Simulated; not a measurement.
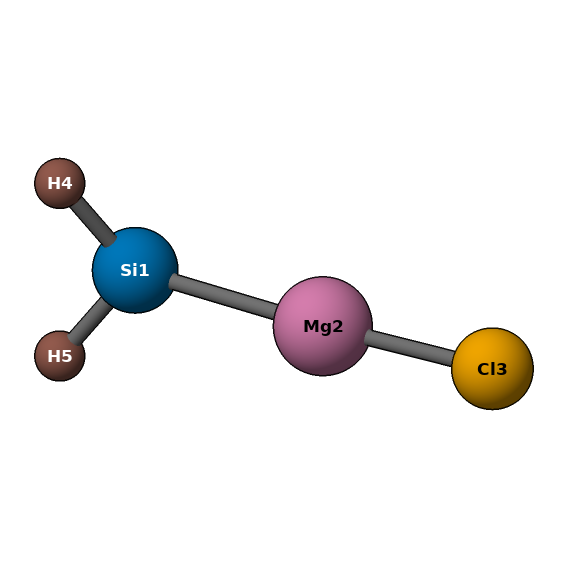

The questions are on Mulliken charges. State: neutral, doublet. The computed structure is the end point of a PBE0-D4/def2-TZVP optimisation. No frequency run is at hand to confirm it as a minimum. Level of theory: UKS PBE0-D4/def2-TZVP.

List the Mulliken charges.

| atom | value (e) |
| --- | --- |
| Si1 | −0.23 |
| Mg2 | 0.67 |
| Cl3 | −0.45 |
| H4 | 0.01 |
| H5 | 0.01 |

Mulliken values depend strongly on the basis set and can even reverse the polarity of a bond.

Time and hardware: the PBE0-D4/def2-TZVP relaxation behind this (5 atoms in its input) needed 35 s of wall time on 2 threads of Arm Neoverse V1. The host was shared, so the time is rough. The program was a development build.
